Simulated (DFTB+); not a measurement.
**CH2NP (SMILES NC#P) at DFTB2-D4**

Aim: the vertical singlet–triplet gap of CH2NP at DFTB2-D4, from 2 runs. 

Program for the calculation: DFTB+ 25.1.

6 further runs of the same task are left out: 6 set aside as unsound or not needed.

### 1 The system as given

CH2NP has 5 atoms, charge 0, and is taken as a singlet. SMILES: `NC#P`. Geometry: relaxed at GFN2-xTB.

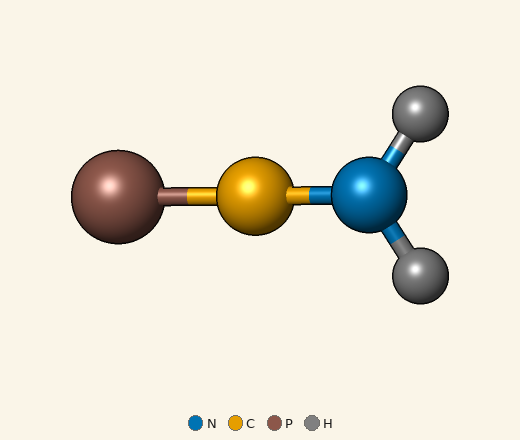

The structure, seen from a chosen angle (nitrogen blue, carbon amber, phosphorus brown, hydrogen grey).

### 2 Energy and gradient at DFTB2-D4

input.xyz

```xyz
5

N     -0.249690     0.478770    -0.377010
C      0.394120    -0.479830     0.270960
P      1.223400    -1.594860     0.975620
H     -1.046290     0.213630    -0.939020
H     -0.321530     1.382290     0.069440
```

dftb_in.hsd

```
Geometry = xyzFormat {
  <<< "input.xyz"
}

Hamiltonian = DFTB {
  SCC = Yes
  SlaterKosterFiles = Type2FileNames {
    Prefix = "slakos/"
    Separator = ""
    Suffix = ".spl"
    LowerCaseTypeName = Yes
  }
  MaxAngularMomentum {
    N = "p"
    C = "p"
    P = "d"
    H = "s"
  }
  Charge = 0
  SCCTolerance = 1e-08
  MaxSCCIterations = 300
  Filling = Fermi {
    Temperature [Kelvin] = 300
  }
  SpinPolarisation = Colinear {
    UnpairedElectrons = 0
  }
  SpinConstants {
    ShellResolvedSpin = No
    N = -0.026
    C = -0.023
    P = -0.015
    H = -0.072
  }
  Dispersion = DftD4 {
    s6 = 1.0
    s8 = 1.2916225
    s9 = 0.0
    a1 = 0.5965326
    a2 = 4.8778602
  }
}

Analysis {
  PrintForces = Yes
}

Options {
  WriteResultsTag = Yes
}

ParserOptions {
  ParserVersion = 14
}
```

The run is started by

```
$ dftb+ > run.log
```

Output:

```text
|  DFTB+ development version (commit: a23bfb2)

Reading input file 'dftb_in.hsd'
Parser version: 14

--------------------------------------------------------------------------------
Reading SK-files:
./slakos/nn.spl
./slakos/nc.spl
./slakos/np.spl
./slakos/nh.spl
./slakos/cc.spl
./slakos/cp.spl
./slakos/ch.spl
./slakos/pp.spl
./slakos/ph.spl
./slakos/hh.spl
Done.

Processed input in HSD format written to 'dftb_pin.hsd'

Starting initialization...
--------------------------------------------------------------------------------
OpenMP threads:              1
Chosen random seed:          1012928731
Current stacksize:           unlimited
Mode:                        Static calculation
Self consistent charges:     Yes
SCC-tolerance:                 0.100000E-07
Max. scc iterations:                    300
Shell resolved Hubbard:      No
Spin polarisation:           Yes
Nr. of up electrons:             8.000000
Nr. of down electrons:           8.000000
Periodic boundaries:         No
Electronic solver:           Relatively robust
Mixer:                       Broyden mixer
Mixing parameter:                  0.200000
Nr. of chrg. vec. in memory:            300
Max. SCC-cycles:                        300
Electronic temperature:              0.950045E-03 H      0.258520E-01 eV
Initial charges:             Set automatically (system chrg:   0.000E+00)
Included shells:             N:  s, p
                             C:  s, p
                             P:  s, p, d
                             H:  s
Using DFT-D4 dispersion corrections
Spin coupling constants:     N   1(s)-1(s):  -0.260000E-01
                             N   1(s)-2(p):  -0.260000E-01
                             N   2(p)-1(s):  -0.260000E-01
                             N   2(p)-2(p):  -0.260000E-01
                             C   1(s)-1(s):  -0.230000E-01
                             C   1(s)-2(p):  -0.230000E-01
                             C   2(p)-1(s):  -0.230000E-01
                             C   2(p)-2(p):  -0.230000E-01
                             P   1(s)-1(s):  -0.150000E-01
                             P   1(s)-2(p):  -0.150000E-01
                             P   1(s)-3(d):  -0.150000E-01
                             P   2(p)-1(s):  -0.150000E-01
                             P   2(p)-2(p):  -0.150000E-01
                             P   2(p)-3(d):  -0.150000E-01
                             P   3(d)-1(s):  -0.150000E-01
                             P   3(d)-2(p):  -0.150000E-01
                             P   3(d)-3(d):  -0.150000E-01
                             H   1(s)-1(s):  -0.720000E-01
Extra options:
                             Mulliken analysis
                             Force calculation
Force type                   original

--------------------------------------------------------------------------------

***  Geometry step: 0

 iSCC Total electronic   Diff electronic      SCC error
    1   -0.69158414E+01    0.00000000E+00    0.38132386E+00
    2   -0.68466278E+01   -0.69158414E+01    0.51515292E+00
    3   -0.69255020E+01    0.69213580E-01    0.13972423E+00
    4   -0.69325541E+01   -0.78874117E-01    0.29639650E-01
    5   -0.69328228E+01   -0.70521001E-02    0.67643237E-02
    6   -0.69328294E+01   -0.26874424E-03    0.61467060E-02
    7   -0.69328470E+01   -0.65931119E-05    0.85094476E-03
    8   -0.69328472E+01   -0.17573352E-04    0.31801152E-03
    9   -0.69328473E+01   -0.27831071E-06    0.10888455E-04
   10   -0.69328473E+01   -0.35499852E-07    0.21047306E-07
   11   -0.69328473E+01   -0.44943604E-10    0.37188972E-07
   12   -0.69328473E+01    0.00000000E+00    0.76979800E-09

Total Energy:                       -6.5795036300 H         -179.0374 eV
Extrapolated to 0K:                 -6.5795036300 H         -179.0374 eV
Total Mermin free energy:           -6.5795036300 H         -179.0374 eV
Force related energy:               -6.5795036300 H         -179.0374 eV

--------------------------------------------------------------------------------
--------------------------------------------------------------------------------
--------------------------------------------------------------------------------
Missing                                +       0.01 (100.0%)       0.01 (100.0%)
Total                                  =       0.01 (100.0%)       0.01 (100.0%)
--------------------------------------------------------------------------------
```

detailed.out:

```text
Fermi distribution function

Calculation with static geometry

********************************************************************************
 iSCC Total electronic   Diff electronic      SCC error
   12   -0.69328473E+01    0.00000000E+00    0.76979800E-09
********************************************************************************

 Total charge:    -0.00000000

 Atomic gross charges (e)
 Atom           Charge
    1      -0.21080448
    2      -0.01452618
    3      -0.15435859
    4       0.18981478
    5       0.18987447

Nr. of electrons (up):      8.00000000
Atom populations (up)
 Atom       Population
    1       2.60540224
    2       2.00726309
    3       2.57717930
    4       0.40509261
    5       0.40506276

l-shell populations (up)
 Atom Sh.   l       Population
    1   1   0       0.68496324
    1   2   1       1.92043900
    2   1   0       0.62455589
    2   2   1       1.38270720
    3   1   0       0.88574258
    3   2   1       1.62144374
    3   3   2       0.06999298
    4   1   0       0.40509261
    5   1   0       0.40506276

Orbital populations (up)
 Atom Sh.   l   m       Population  Label
    1   1   0   0       0.68496324  s
    1   2   1  -1       0.54615444  p_y
    1   2   1   0       0.69740109  p_z
    1   2   1   1       0.67688347  p_x
    2   1   0   0       0.62455589  s
    2   2   1  -1       0.46133586  p_y
    2   2   1   0       0.46185984  p_z
    2   2   1   1       0.45951149  p_x
    3   1   0   0       0.88574258  s
    3   2   1  -1       0.49326890  p_y
    3   2   1   0       0.55914835  p_z
    3   2   1   1       0.56902650  p_x
    3   3   2  -2       0.00783941  d_xy
    3   3   2  -1       0.00873027  d_yz
    3   3   2   0       0.01600217  d_z2
    3   3   2   1       0.01091644  d_xz
    3   3   2   2       0.02650469  d_x2-y2
    4   1   0   0       0.40509261  s
    5   1   0   0       0.40506276  s

Nr. of electrons (down):      8.00000000
Atom populations (down)
 Atom       Population
    1       2.60540224
    2       2.00726309
    3       2.57717930
    4       0.40509261
    5       0.40506276

l-shell populations (down)
 Atom Sh.   l       Population
    1   1   0       0.68496324
    1   2   1       1.92043900
    2   1   0       0.62455589
    2   2   1       1.38270720
    3   1   0       0.88574258
    3   2   1       1.62144374
    3   3   2       0.06999298
    4   1   0       0.40509261
    5   1   0       0.40506276

Orbital populations (down)
 Atom Sh.   l   m       Population  Label
    1   1   0   0       0.68496324  s
    1   2   1  -1       0.54615444  p_y
    1   2   1   0       0.69740109  p_z
    1   2   1   1       0.67688347  p_x
    2   1   0   0       0.62455589  s
    2   2   1  -1       0.46133586  p_y
    2   2   1   0       0.46185984  p_z
    2   2   1   1       0.45951149  p_x
    3   1   0   0       0.88574258  s
    3   2   1  -1       0.49326890  p_y
    3   2   1   0       0.55914835  p_z
    3   2   1   1       0.56902650  p_x
    3   3   2  -2       0.00783941  d_xy
    3   3   2  -1       0.00873027  d_yz
    3   3   2   0       0.01600217  d_z2
    3   3   2   1       0.01091644  d_xz
    3   3   2   2       0.02650469  d_x2-y2
    4   1   0   0       0.40509261  s
    5   1   0   0       0.40506276  s

Spin  up
Fermi level:                        -0.1459290913 H           -3.9709 eV
Band energy:                        -3.3771734435 H          -91.8976 eV
TS:                                  0.0000000000 H            0.0000 eV
Band free energy (E-TS):            -3.3771734435 H          -91.8976 eV
Extrapolated E(0K):                 -3.3771734435 H          -91.8976 eV
Input / Output electrons (up):      8.0000000000      8.0000000000

Spin  down
Fermi level:                        -0.1459290913 H           -3.9709 eV
Band energy:                        -3.3771734435 H          -91.8976 eV
TS:                                  0.0000000000 H            0.0000 eV
Band free energy (E-TS):            -3.3771734435 H          -91.8976 eV
Extrapolated E(0K):                 -3.3771734435 H          -91.8976 eV
Input / Output electrons (down):      8.0000000000      8.0000000000

Energy H0:                          -6.9419154529 H         -188.8991 eV
Energy SCC:                          0.0090681769 H            0.2468 eV
Energy SPIN:                         0.0000000000 H            0.0000 eV
Total Electronic energy:            -6.9328472760 H         -188.6524 eV
Repulsive energy:                    0.3544816440 H            9.6459 eV
Dispersion energy:                  -0.0011379980 H           -0.0310 eV
Total energy:                       -6.5795036300 H         -179.0374 eV
Extrapolated to 0:                  -6.5795036300 H         -179.0374 eV
Total Mermin free energy:           -6.5795036300 H         -179.0374 eV
Force related energy:               -6.5795036300 H         -179.0374 eV

Non-constrained calculation

SCC converged

Total Forces
    1     -0.011051129973      0.020636463325     -0.016157734591
    2      0.013776048299     -0.017810161904      0.011024310715
    3      0.011080593280     -0.015895167566      0.010407229458
    4     -0.012655158428     -0.002695364370     -0.010632405656
    5     -0.001150353178      0.015764230515      0.005358600074

Maximal derivative component:        0.206365E-01 au

Dipole moment:   -0.75888228    0.86026998   -0.45374388 au
Dipole moment:   -1.92888650    2.18658836   -1.15330200 Debye
```

Wall time 0.06 s (1 thread of Intel Xeon 6975P-C (Granite Rapids), shared host).

(Continued in part 2 of 2.)
